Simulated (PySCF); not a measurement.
**C$_{4}$H$_{8}$F$_{2}$: density, localisation and related maps**

The calculation's input:

```
{"job": {"xc": "WP04", "basis": "pcSseg-1", "solvent": "chloroform", "kind": "nmr", "pop": true}, "charge": 0, "multiplicity": 1}
C     -1.797596    -0.142465     0.591737
C     -0.627774    -0.381380    -0.327647
F     -0.956860     0.020077    -1.608355
C      0.627474     0.382029     0.076542
C      1.797726     0.141734    -0.841910
F      0.955745    -0.018055     1.357864
H     -1.536660    -0.443836     1.615396
H     -2.670662    -0.722322     0.260559
H     -2.067536     0.924707     0.596406
H     -0.380948    -1.458554    -0.367030
H      0.380861     1.459349     0.114582
H      1.537059     0.441108    -1.866233
H      2.067980    -0.925332    -0.844456
H      2.670514     0.722467    -0.511521
```

Command:

```sh
OMP_NUM_THREADS=1 python ens_run.py task.json out
```

Geometry: PBE0-D3(BJ)/def2-SVP.

The calculation used WP04/pcSseg-1, SCF density, in a chloroform solvent model, non-relativistic in PySCF.

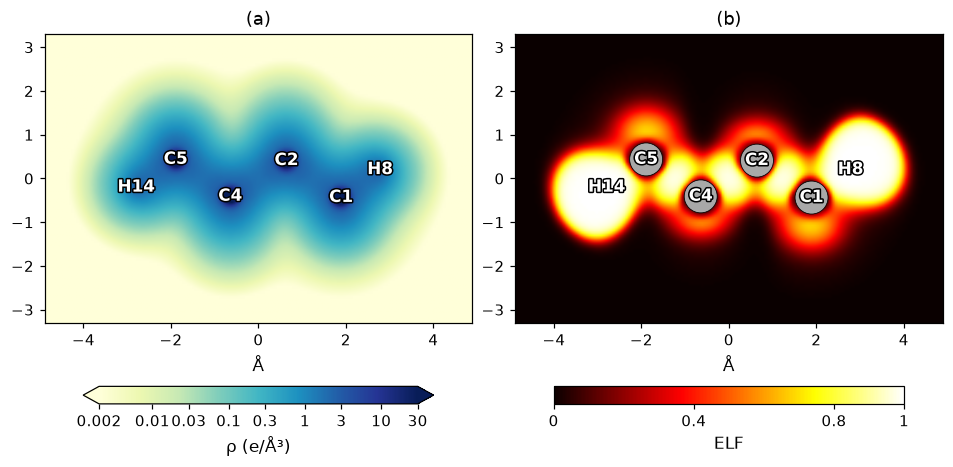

Figure 1. (a) total electron density; (b) electron localisation function on the plane of atoms C2, C4 and C5. Grey discs cover the atomic cores in the ELF map.

Question: Describe what can be read from this map.

Answer: The plane passes through C and H nuclei. C–C (1.51 Å): ρ at the midpoint is about 1.8 e/Å³; the ELF peaks at about 0.95 between the atoms, as expected for a covalent bond. C–H (1.10 Å): the density is about 2 e/Å³ at the midpoint; the ELF climbs to about 1 towards the hydrogen, as it does in any bond to H: an ordinary covalent bond to hydrogen.

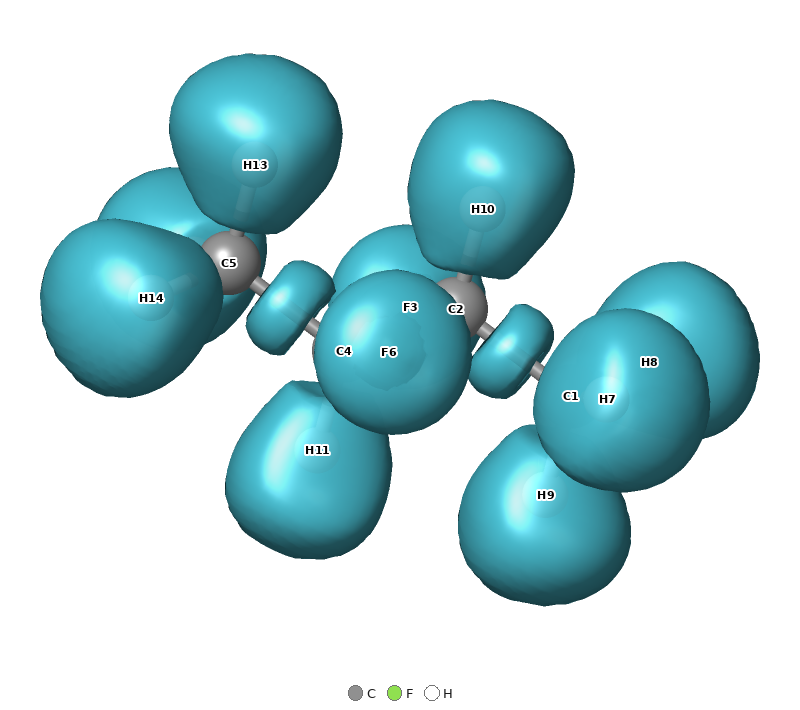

Figure 2. Isosurface of the electron localisation function at 0.75 (cyan), seen at an oblique angle. Core shells and regions of very low density are left out.

Question: Identify the bonds, lone pairs and shells in this picture.

Answer: At this value the surface marks out three regions between bonded C–C atoms (shared pairs), eight regions around hydrogen nuclei and two regions on F in which the atom's valence shell and bonds are merged. Along the contacts the grid gives the following. C–F (1.38 Å): the ELF peaks at about 0.85 between the atoms; a shared but strongly polarised pair.

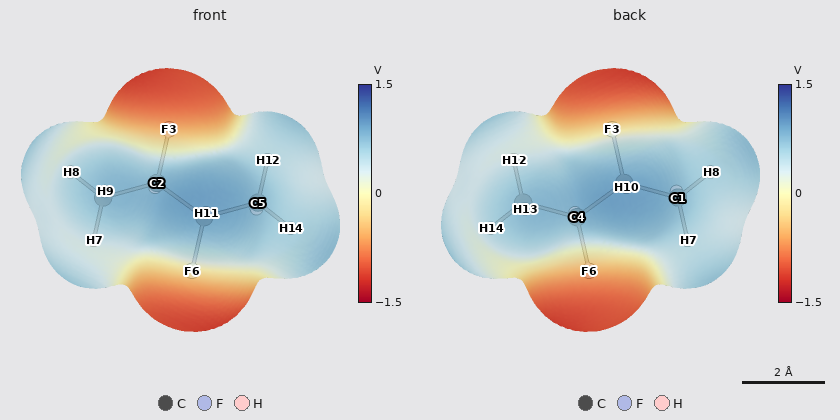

Figure 3. The electrostatic potential painted on the density surface at 0.002 e/bohr³, seen from the front and from behind; red is negative and blue positive.

Question: Which sites attract a positive test charge, and which a negative one?

Answer: A positive charge is drawn to the negative regions and a negative charge to the positive ones. The most negative region (about −1.1 V, or −25 kcal/mol for a unit charge) lies over F3 and F6, the most positive (about +1.0 V, or +23 kcal/mol for a unit charge) over H10 and H11.

Cost: the WP04/pcSseg-1 NMR shielding run behind this (14 atoms in its input) took 56 s of wall time on one thread of Intel Xeon at 2.5 GHz, with a peak memory of 0.81 GiB. The host was shared with other jobs, which can slow a run.
